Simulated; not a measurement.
# GeHOF3: molecular dynamics (part 5 of 5)

GeHOF3; RHF/def2-SVP. It belongs to a series of runs on one base structure; here: dynamics from the start.

Geometry of the input (Å):
```
Ge -0.0152  -0.0198  0.0270
O  -0.0271  -0.0741  1.7333
H  -0.8477  -0.1862  2.1912
F  1.5755  0.0136  -0.5156
F  -0.8066  1.3419  -0.5801
F  -0.7868  -1.3569  -0.6570
```

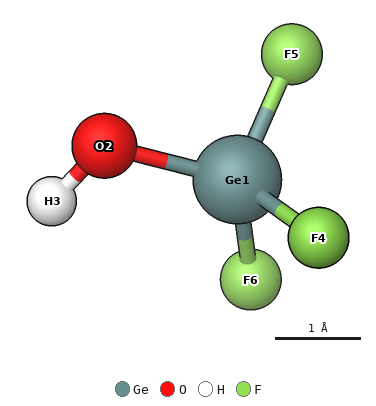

*The geometry at step 208 of the log (ball-and-stick view, seen at a tilt; atoms are numbered from 1 in the order of the input).*

Trajectory as extended XYZ, continued:
```
6
Properties=species:S:1:pos:R:3:forces:R:3 step=163 time_fs=81.5 energy=-66632.42712 temperature=267.7
Ge   -0.0003   -0.0103    0.0172   -0.9177  -1.0381   1.8169
O    -0.1140   -0.0695    1.7489    0.0985  -0.1199  -0.2962
H    -0.4475   -0.7625    2.3290    0.3066   0.5516  -1.0749
F     1.5742    0.0170   -0.5369    0.4514   0.0278  -0.1205
F    -0.7963    1.3296   -0.5765   -0.1277   0.5916  -0.2053
F    -0.8010   -1.3573   -0.6221    0.1890  -0.0131  -0.1200
6
Properties=species:S:1:pos:R:3:forces:R:3 step=165 time_fs=82.5 energy=-66632.42730 temperature=270.2
Ge   -0.0002   -0.0104    0.0167   -0.9248  -1.0110   1.9112
O    -0.1176   -0.0647    1.7512    0.1866   0.0318  -0.5146
H    -0.4449   -0.7551    2.3316    0.2323   0.3876  -0.9483
F     1.5733    0.0120   -0.5397    0.4598   0.0434  -0.1136
F    -0.7980    1.3313   -0.5713   -0.1153   0.5771  -0.2138
F    -0.7958   -1.3583   -0.6247    0.1614  -0.0290  -0.1209
6
Properties=species:S:1:pos:R:3:forces:R:3 step=167 time_fs=83.5 energy=-66632.43352 temperature=284.2
Ge   -0.0003   -0.0106    0.0165   -0.9156  -0.9550   1.9638
O    -0.1210   -0.0599    1.7532    0.4329   0.5270  -1.0252
H    -0.4401   -0.7440    2.3253   -0.0062  -0.1312  -0.5054
F     1.5727    0.0070   -0.5426    0.4505   0.0585  -0.0996
F    -0.7997    1.3333   -0.5662   -0.0942   0.5462  -0.2150
F    -0.7905   -1.3592   -0.6274    0.1327  -0.0456  -0.1187
6
Properties=species:S:1:pos:R:3:forces:R:3 step=170 time_fs=85.0 energy=-66632.43260 temperature=286.9
Ge   -0.0006   -0.0111    0.0166   -0.8708  -0.8220   1.9491
O    -0.1257   -0.0520    1.7549    0.8067   1.3178  -1.7766
H    -0.4339   -0.7318    2.3083   -0.3804  -0.9761   0.2190
F     1.5721   -0.0005   -0.5470    0.4074   0.0801  -0.0699
F    -0.8023    1.3369   -0.5587   -0.0496   0.4740  -0.2092
F    -0.7824   -1.3607   -0.6315    0.0867  -0.0738  -0.1124
6
Properties=species:S:1:pos:R:3:forces:R:3 step=172 time_fs=86.0 energy=-66632.44080 temperature=305.5
Ge   -0.0010   -0.0115    0.0170   -0.8205  -0.7056   1.8687
O    -0.1283   -0.0458    1.7548    0.7977   1.2977  -1.7658
H    -0.4337   -0.7339    2.2985   -0.3800  -1.0021   0.2581
F     1.5719   -0.0055   -0.5500    0.3630   0.0934  -0.0478
F    -0.8041    1.3396   -0.5538   -0.0139   0.4127  -0.2050
F    -0.7769   -1.3618   -0.6344    0.0536  -0.0960  -0.1082
6
Properties=species:S:1:pos:R:3:forces:R:3 step=174 time_fs=87.0 energy=-66632.45939 temperature=343.8
Ge   -0.0015   -0.0121    0.0177   -0.7551  -0.5712   1.7336
O    -0.1304   -0.0387    1.7537    0.5466   0.7245  -1.2884
H    -0.4370   -0.7454    2.2908   -0.1436  -0.4822  -0.1151
F     1.5720   -0.0104   -0.5531    0.3081   0.1058  -0.0245
F    -0.8059    1.3426   -0.5490    0.0250   0.3434  -0.2019
F    -0.7713   -1.3629   -0.6373    0.0191  -0.1202  -0.1038
6
Properties=species:S:1:pos:R:3:forces:R:3 step=176 time_fs=88.0 energy=-66632.47044 temperature=368.5
Ge   -0.0021   -0.0128    0.0186   -0.6769  -0.4223   1.5530
O    -0.1322   -0.0312    1.7517    0.2242  -0.0391  -0.6782
H    -0.4416   -0.7614    2.2819    0.1584   0.2207  -0.5803
F     1.5722   -0.0153   -0.5561    0.2428   0.1176   0.0015
F    -0.8078    1.3457   -0.5443    0.0667   0.2669  -0.1986
F    -0.7657   -1.3640   -0.6403   -0.0153  -0.1438  -0.0974
6
Properties=species:S:1:pos:R:3:forces:R:3 step=179 time_fs=89.5 energy=-66632.47652 temperature=386.1
Ge   -0.0031   -0.0139    0.0203   -0.5404  -0.1772   1.2183
O    -0.1347   -0.0201    1.7481   -0.0450  -0.7256  -0.1587
H    -0.4453   -0.7802    2.2575    0.3877   0.7995  -0.8395
F     1.5727   -0.0226   -0.5608    0.1271   0.1349   0.0494
F    -0.8104    1.3506   -0.5374    0.1341   0.1403  -0.1899
F    -0.7573   -1.3659   -0.6449   -0.0636  -0.1719  -0.0797
6
Properties=species:S:1:pos:R:3:forces:R:3 step=181 time_fs=90.5 energy=-66632.48928 temperature=414.1
Ge   -0.0039   -0.0146    0.0217   -0.4397  -0.0028   0.9618
O    -0.1364   -0.0131    1.7455    0.0002  -0.6475  -0.2018
H    -0.4434   -0.7841    2.2314    0.3100   0.6368  -0.6057
F     1.5732   -0.0274   -0.5638    0.0407   0.1465   0.0876
F    -0.8122    1.3540   -0.5328    0.1810   0.0505  -0.1808
F    -0.7517   -1.3673   -0.6480   -0.0922  -0.1834  -0.0611
6
Properties=species:S:1:pos:R:3:forces:R:3 step=183 time_fs=91.5 energy=-66632.49984 temperature=438.0
Ge   -0.0047   -0.0154    0.0232   -0.3336   0.1764   0.6809
O    -0.1381   -0.0064    1.7428    0.1918  -0.1866  -0.4674
H    -0.4387   -0.7822    2.1995    0.0814   0.0813  -0.1344
F     1.5737   -0.0322   -0.5669   -0.0495   0.1582   0.1290
F    -0.8138    1.3575   -0.5283    0.2277  -0.0407  -0.1709
F    -0.7461   -1.3688   -0.6512   -0.1178  -0.1887  -0.0372
6
Properties=species:S:1:pos:R:3:forces:R:3 step=185 time_fs=92.5 energy=-66632.49489 temperature=432.9
Ge   -0.0056   -0.0161    0.0248   -0.2243   0.3549   0.3760
O    -0.1396    0.0001    1.7398    0.4103   0.3763  -0.7377
H    -0.4331   -0.7795    2.1662   -0.1777  -0.5828   0.3633
F     1.5741   -0.0369   -0.5699   -0.1395   0.1698   0.1708
F    -0.8153    1.3609   -0.5239    0.2720  -0.1295  -0.1629
F    -0.7406   -1.3704   -0.6544   -0.1408  -0.1886  -0.0095
6
Properties=species:S:1:pos:R:3:forces:R:3 step=188 time_fs=94.0 energy=-66632.47877 temperature=407.9
Ge   -0.0071   -0.0172    0.0273   -0.0612   0.6042  -0.1180
O    -0.1415    0.0105    1.7344    0.4253   0.4331  -0.6074
H    -0.4282   -0.7866    2.1231   -0.2566  -0.7914   0.6216
F     1.5747   -0.0438   -0.5742   -0.2656   0.1864   0.2289
F    -0.8173    1.3660   -0.5175    0.3296  -0.2513  -0.1601
F    -0.7324   -1.3729   -0.6592   -0.1715  -0.1811   0.0350
6
Properties=species:S:1:pos:R:3:forces:R:3 step=190 time_fs=95.0 energy=-66632.47080 temperature=395.7
Ge   -0.0080   -0.0177    0.0290    0.0415   0.7466  -0.4576
O    -0.1425    0.0178    1.7303    0.1757  -0.2571  -0.1343
H    -0.4278   -0.8006    2.1013   -0.0478  -0.1938   0.4288
F     1.5749   -0.0483   -0.5770   -0.3403   0.1972   0.2631
F    -0.8185    1.3693   -0.5132    0.3608  -0.3218  -0.1650
F    -0.7270   -1.3748   -0.6625   -0.1898  -0.1712   0.0650
6
Properties=species:S:1:pos:R:3:forces:R:3 step=192 time_fs=96.0 energy=-66632.45068 temperature=360.5
Ge   -0.0090   -0.0182    0.0306    0.1352   0.8639  -0.7903
O    -0.1433    0.0250    1.7261   -0.1133  -1.0969   0.3859
H    -0.4280   -0.8164    2.0835    0.2036   0.5639   0.1876
F     1.5749   -0.0528   -0.5797   -0.4064   0.2086   0.2947
F    -0.8195    1.3724   -0.5090    0.3865  -0.3833  -0.1733
F    -0.7216   -1.3767   -0.6657   -0.2057  -0.1562   0.0954
6
Properties=species:S:1:pos:R:3:forces:R:3 step=194 time_fs=97.0 energy=-66632.42237 temperature=309.4
Ge   -0.0099   -0.0186    0.0321    0.2175   0.9551  -1.1044
O    -0.1443    0.0315    1.7221   -0.2945  -1.6544   0.7536
H    -0.4262   -0.8270    2.0676    0.3516   1.0489   0.0818
F     1.5747   -0.0571   -0.5822   -0.4634   0.2210   0.3246
F    -0.8202    1.3753   -0.5049    0.4074  -0.4359  -0.1826
F    -0.7164   -1.3787   -0.6689   -0.2187  -0.1347   0.1271
6
Properties=species:S:1:pos:R:3:forces:R:3 step=196 time_fs=98.0 energy=-66632.40180 temperature=272.4
Ge   -0.0108   -0.0189    0.0335    0.2871   1.0206  -1.3908
O    -0.1454    0.0371    1.7185   -0.3099  -1.7238   0.8964
H    -0.4211   -0.8280    2.0524    0.3382   1.0540   0.1727
F     1.5743   -0.0614   -0.5846   -0.5106   0.2350   0.3531
F    -0.8208    1.3780   -0.5009    0.4240  -0.4795  -0.1917
F    -0.7112   -1.3808   -0.6720   -0.2289  -0.1063   0.1603
6
Properties=species:S:1:pos:R:3:forces:R:3 step=199 time_fs=99.5 energy=-66632.38401 temperature=241.0
Ge   -0.0122   -0.0190    0.0352    0.3636   1.0675  -1.7500
O    -0.1473    0.0436    1.7142   -0.0610  -0.9445   0.7378
H    -0.4080   -0.8122    2.0336    0.0568   0.1972   0.6148
F     1.5732   -0.0676   -0.5878   -0.5597   0.2588   0.3912
F    -0.8213    1.3816   -0.4950    0.4401  -0.5262  -0.2052
F    -0.7036   -1.3841   -0.6766   -0.2397  -0.0527   0.2114
6
Properties=species:S:1:pos:R:3:forces:R:3 step=201 time_fs=100.5 energy=-66632.36586 temperature=208.5
Ge   -0.0130   -0.0189    0.0360    0.3934   1.0574  -1.9298
O    -0.1487    0.0473    1.7118    0.1547  -0.2117   0.5436
H    -0.3981   -0.7980    2.0277   -0.1711  -0.5662   0.9482
F     1.5721   -0.0716   -0.5897   -0.5754   0.2761   0.4109
F    -0.8213    1.3837   -0.4911    0.4438  -0.5429  -0.2160
F    -0.6987   -1.3863   -0.6795   -0.2454  -0.0127   0.2431
6
Properties=species:S:1:pos:R:3:forces:R:3 step=203 time_fs=101.5 energy=-66632.35295 temperature=185.9
Ge   -0.0138   -0.0187    0.0367    0.4051   1.0085  -2.0532
O    -0.1500    0.0508    1.7098    0.2412   0.1253   0.5010
H    -0.3897   -0.7889    2.0308   -0.2602  -0.9092   1.0888
F     1.5707   -0.0755   -0.5914   -0.5754   0.2941   0.4236
F    -0.8211    1.3856   -0.4874    0.4406  -0.5463  -0.2305
F    -0.6938   -1.3886   -0.6823   -0.2513   0.0276   0.2703
6
Properties=species:S:1:pos:R:3:forces:R:3 step=205 time_fs=102.5 energy=-66632.35790 temperature=196.8
Ge   -0.0145   -0.0184    0.0370    0.3994   0.9208  -2.1158
O    -0.1512    0.0543    1.7080    0.1325  -0.2133   0.7314
H    -0.3836   -0.7880    2.0441   -0.1449  -0.5505   0.9140
F     1.5690   -0.0793   -0.5929   -0.5587   0.3123   0.4282
F    -0.8207    1.3871   -0.4837    0.4300  -0.5358  -0.2494
F    -0.6891   -1.3908   -0.6850   -0.2583   0.0664   0.2915
6
Properties=species:S:1:pos:R:3:forces:R:3 step=208 time_fs=104.0 energy=-66632.36778 temperature=218.8
Ge   -0.0155   -0.0176    0.0370    0.3628   0.7317  -2.0919
O    -0.1529    0.0593    1.7064   -0.1727  -1.3058   1.3464
H    -0.3763   -0.7939    2.0793    0.1833   0.6086   0.2936
F     1.5659   -0.0846   -0.5948   -0.5043   0.3401   0.4215
F    -0.8197    1.3890   -0.4785    0.4015  -0.4964  -0.2837
F    -0.6822   -1.3941   -0.6888   -0.2707   0.1218   0.3142
6
Properties=species:S:1:pos:R:3:forces:R:3 step=210 time_fs=105.0 energy=-66632.36760 temperature=221.2
Ge   -0.0161   -0.0169    0.0366    0.3228   0.5817  -1.9959
O    -0.1541    0.0617    1.7062   -0.2818  -1.7395   1.6247
H    -0.3696   -0.7922    2.1073    0.3137   1.0983  -0.0574
F     1.5635   -0.0880   -0.5958   -0.4508   0.3590   0.4104
F    -0.8187    1.3899   -0.4751    0.3758  -0.4573  -0.3072
F    -0.6778   -1.3963   -0.6911   -0.2799   0.1578   0.3253
6
Properties=species:S:1:pos:R:3:forces:R:3 step=212 time_fs=106.0 energy=-66632.37711 temperature=241.8
Ge   -0.0167   -0.0162    0.0360    0.2722   0.4220  -1.8352
O    -0.1555    0.0632    1.7070   -0.2566  -1.6724   1.6241
H    -0.3601   -0.7804    2.1351    0.3133   1.0892  -0.1906
F     1.5608   -0.0912   -0.5966   -0.3854   0.3782   0.3959
F    -0.8176    1.3906   -0.4719    0.3462  -0.4103  -0.3288
F    -0.6734   -1.3984   -0.6933   -0.2896   0.1934   0.3346
6
Properties=species:S:1:pos:R:3:forces:R:3 step=214 time_fs=107.0 energy=-66632.39582 temperature=280.1
Ge   -0.0172   -0.0154    0.0351    0.2120   0.2561  -1.6123
O    -0.1571    0.0636    1.7087   -0.1139  -1.1132   1.2951
H    -0.3475   -0.7583    2.1614    0.1984   0.5887  -0.0551
F     1.5580   -0.0943   -0.5972   -0.3094   0.3975   0.3784
F    -0.8162    1.3911   -0.4689    0.3130  -0.3570  -0.3479
F    -0.6692   -1.4004   -0.6954   -0.3001   0.2280   0.3418
6
Properties=species:S:1:pos:R:3:forces:R:3 step=217 time_fs=108.5 energy=-66632.40629 temperature=305.0
Ge   -0.0179   -0.0142    0.0334    0.1087  -0.0027  -1.1813
O    -0.1595    0.0632    1.7127    0.1673   0.1301   0.3979
H    -0.3255   -0.7170    2.2012   -0.0372  -0.5609   0.4660
F     1.5534   -0.0985   -0.5977   -0.1764   0.4250   0.3452
F    -0.8139    1.3916   -0.4646    0.2561  -0.2656  -0.3744
F    -0.6632   -1.4032   -0.6981   -0.3185   0.2741   0.3468
6
Properties=species:S:1:pos:R:3:forces:R:3 step=219 time_fs=109.5 energy=-66632.40314 temperature=302.5
Ge   -0.0184   -0.0134    0.0321    0.0365  -0.1792  -0.8539
O    -0.1610    0.0629    1.7158    0.2469   0.5593  -0.0342
H    -0.3108   -0.6943    2.2327   -0.0869  -0.9226   0.6216
F     1.5502   -0.1010   -0.5978   -0.0754   0.4413   0.3162
F    -0.8122    1.3917   -0.4619    0.2125  -0.1966  -0.3944
F    -0.6593   -1.4049   -0.6997   -0.3336   0.2979   0.3447
6
Properties=species:S:1:pos:R:3:forces:R:3 step=221 time_fs=110.5 energy=-66632.40560 temperature=309.9
Ge   -0.0189   -0.0125    0.0306   -0.0336  -0.3529  -0.5157
O    -0.1624    0.0629    1.7189    0.1925   0.3348  -0.0103
H    -0.2968   -0.6798    2.2700   -0.0059  -0.6298   0.3248
F     1.5469   -0.1034   -0.5978    0.0342   0.4551   0.2811
F    -0.8104    1.3917   -0.4595    0.1642  -0.1216  -0.4181
F    -0.6556   -1.4064   -0.7012   -0.3514   0.3144   0.3382
6
Properties=species:S:1:pos:R:3:forces:R:3 step=223 time_fs=111.5 energy=-66632.40111 temperature=304.1
Ge   -0.0194   -0.0118    0.0291   -0.0988  -0.5169  -0.1775
O    -0.1637    0.0631    1.7220    0.0860  -0.2558   0.3465
H    -0.2827   -0.6711    2.3104    0.1223   0.0249  -0.2945
F     1.5437   -0.1055   -0.5976    0.1493   0.4666   0.2414
F    -0.8085    1.3916   -0.4572    0.1127  -0.0429  -0.4444
F    -0.6520   -1.4078   -0.7025   -0.3714   0.3241   0.3285
6
Properties=species:S:1:pos:R:3:forces:R:3 step=225 time_fs=112.5 energy=-66632.38123 temperature=269.2
Ge   -0.0199   -0.0111    0.0275   -0.1584  -0.6643   0.1576
O    -0.1650    0.0632    1.7254    0.0200  -0.7354   0.6681
H    -0.2675   -0.6622    2.3482    0.2052   0.5597  -0.8733
F     1.5405   -0.1074   -0.5973    0.2658   0.4760   0.2003
F    -0.8065    1.3915   -0.4552    0.0604   0.0355  -0.4702
F    -0.6486   -1.4091   -0.7036   -0.3930   0.3284   0.3174
6
Properties=species:S:1:pos:R:3:forces:R:3 step=228 time_fs=114.0 energy=-66632.35577 temperature=224.0
Ge   -0.0207   -0.0102    0.0252   -0.2367  -0.8446   0.6517
O    -0.1668    0.0624    1.7312    0.0468  -0.7089   0.4992
H    -0.2408   -0.6386    2.3891    0.1970   0.5945  -1.0941
F     1.5359   -0.1098   -0.5967    0.4339   0.4872   0.1426
F    -0.8034    1.3915   -0.4526   -0.0142   0.1439  -0.5010
F    -0.6439   -1.4106   -0.7050   -0.4267   0.3279   0.3016
6
Properties=species:S:1:pos:R:3:forces:R:3 step=230 time_fs=115.0 energy=-66632.34905 temperature=212.7
Ge   -0.0213   -0.0097    0.0237   -0.2798  -0.9354   0.9663
O    -0.1680    0.0613    1.7354    0.1075  -0.1776  -0.1514
H    -0.2204   -0.6156    2.4037    0.1445   0.0908  -0.7015
F     1.5331   -0.1111   -0.5962    0.5367   0.4929   0.1089
F    -0.8014    1.3915   -0.4511   -0.0592   0.2060  -0.5145
F    -0.6410   -1.4115   -0.7057   -0.4497   0.3234   0.2923
6
Properties=species:S:1:pos:R:3:forces:R:3 step=232 time_fs=116.0 energy=-66632.33363 temperature=185.0
Ge   -0.0219   -0.0094    0.0224   -0.3129  -1.0034   1.2535
O    -0.1692    0.0602    1.7396    0.1452   0.5490  -1.0505
H    -0.1986   -0.5918    2.4118    0.1109  -0.6159  -0.0409
F     1.5306   -0.1122   -0.5956    0.6298   0.4969   0.0789
F    -0.7994    1.3916   -0.4500   -0.1000   0.2587  -0.5236
F    -0.6383   -1.4121   -0.7063   -0.4731   0.3146   0.2827
6
Properties=species:S:1:pos:R:3:forces:R:3 step=234 time_fs=117.0 energy=-66632.31068 temperature=143.2
Ge   -0.0226   -0.0091    0.0212   -0.3330  -1.0501   1.4961
O    -0.1703    0.0594    1.7432    0.1267   1.0652  -1.7509
H    -0.1756   -0.5736    2.4194    0.1278  -1.1166   0.4641
F     1.5284   -0.1130   -0.5950    0.7124   0.4990   0.0510
F    -0.7974    1.3919   -0.4490   -0.1366   0.3028  -0.5311
F    -0.6358   -1.4127   -0.7068   -0.4972   0.2997   0.2709
6
Properties=species:S:1:pos:R:3:forces:R:3 step=237 time_fs=118.5 energy=-66632.30136 temperature=126.7
Ge   -0.0237   -0.0091    0.0198   -0.3344  -1.0813   1.7506
O    -0.1717    0.0593    1.7467    0.0671   0.7747  -1.5768
H    -0.1383   -0.5657    2.4387    0.1725  -0.8079   0.1115
F     1.5257   -0.1138   -0.5940    0.8134   0.4980   0.0121
F    -0.7945    1.3926   -0.4481   -0.1837   0.3527  -0.5436
F    -0.6326   -1.4132   -0.7072   -0.5349   0.2638   0.2462
6
Properties=species:S:1:pos:R:3:forces:R:3 step=239 time_fs=119.5 energy=-66632.29977 temperature=124.8
Ge   -0.0245   -0.0092    0.0191   -0.3168  -1.0741   1.8477
O    -0.1727    0.0598    1.7478    0.0867   0.1345  -0.8952
H    -0.1114   -0.5706    2.4535    0.1365  -0.1603  -0.6184
F     1.5244   -0.1140   -0.5933    0.8614   0.4951  -0.0093
F    -0.7927    1.3933   -0.4479   -0.2079   0.3725  -0.5510
F    -0.6308   -1.4134   -0.7074   -0.5599   0.2324   0.2261
6
Properties=species:S:1:pos:R:3:forces:R:3 step=241 time_fs=120.5 energy=-66632.29130 temperature=110.3
Ge   -0.0253   -0.0095    0.0187   -0.2870  -1.0412   1.8968
O    -0.1736    0.0605    1.7483    0.1450  -0.3843  -0.3307
H    -0.0829   -0.5772    2.4627    0.0600   0.3585  -1.1948
F     1.5236   -0.1139   -0.5927    0.8898   0.4910  -0.0232
F    -0.7910    1.3942   -0.4479   -0.2242   0.3778  -0.5539
F    -0.6292   -1.4134   -0.7074   -0.5836   0.1982   0.2058
6
Properties=species:S:1:pos:R:3:forces:R:3 step=243 time_fs=121.5 energy=-66632.29251 temperature=114.1
Ge   -0.0262   -0.0099    0.0186   -0.2476  -0.9804   1.9053
O    -0.1744    0.0609    1.7487    0.1854  -0.5520  -0.1744
H    -0.0538   -0.5806    2.4607    0.0026   0.5165  -1.3411
F     1.5232   -0.1136   -0.5920    0.8962   0.4860  -0.0275
F    -0.7894    1.3953   -0.4482   -0.2315   0.3663  -0.5498
F    -0.6279   -1.4134   -0.7073   -0.6051   0.1634   0.1875
6
Properties=species:S:1:pos:R:3:forces:R:3 step=246 time_fs=123.0 energy=-66632.32295 temperature=174.5
Ge   -0.0275   -0.0108    0.0188   -0.1747  -0.8372   1.8430
O    -0.1754    0.0610    1.7489    0.0922  -0.0851  -0.7594
H    -0.0096   -0.5775    2.4348    0.0761   0.0153  -0.7041
F     1.5234   -0.1127   -0.5910    0.8640   0.4768  -0.0145
F    -0.7872    1.3973   -0.4492   -0.2258   0.3172  -0.5299
F    -0.6266   -1.4131   -0.7070   -0.6319   0.1129   0.1649
6
Properties=species:S:1:pos:R:3:forces:R:3 step=248 time_fs=124.0 energy=-66632.33958 temperature=208.9
Ge   -0.0285   -0.0116    0.0193   -0.1184  -0.7112   1.7424
O    -0.1760    0.0610    1.7486   -0.0857   0.4782  -1.3877
H     0.0209   -0.5744    2.4081    0.2454  -0.5827  -0.0005
F     1.5241   -0.1117   -0.5904    0.8172   0.4688   0.0049
F    -0.7859    1.3988   -0.4502   -0.2128   0.2669  -0.5109
F    -0.6261   -1.4129   -0.7067   -0.6457   0.0801   0.1519
6
Properties=species:S:1:pos:R:3:forces:R:3 step=250 time_fs=125.0 energy=-66632.35182 temperature=235.7
Ge   -0.0295   -0.0124    0.0200   -0.0570  -0.5666   1.5858
O    -0.1767    0.0612    1.7474   -0.2356   0.7991  -1.6980
H     0.0539   -0.5768    2.3810    0.3897  -0.9451   0.4353
F     1.5253   -0.1105   -0.5897    0.7539   0.4587   0.0302
F    -0.7846    1.4005   -0.4515   -0.1948   0.2070  -0.4918
F    -0.6259   -1.4127   -0.7063   -0.6562   0.0469   0.1385
```

Summary:

```tsv
quantity	value
outcome	finished
mean temperature over the second half	273 K
trajectory	250 steps, 125 fs
ensemble	nvt_nose_hoover
temperature in the input	400.0 K
time step	0.5 fs
potential energy (last step)	−66632.3518 eV
mean-field energy (last step)	−66632.3518 eV
largest force (length of the vector) (last step)	1.891 eV/Å
wall time	2.7 min (CPU time 5.1 min)
peak memory	0.21 GiB
```

Notes:

So short a trajectory is not equilibrated. The mean temperature stays far from the 400 K of the thermostat over the second half: the run isn't equilibrated.

Hardware: 2 threads of Intel Xeon 6975P-C (Granite Rapids). The host was shared with other jobs. The program was a development build.
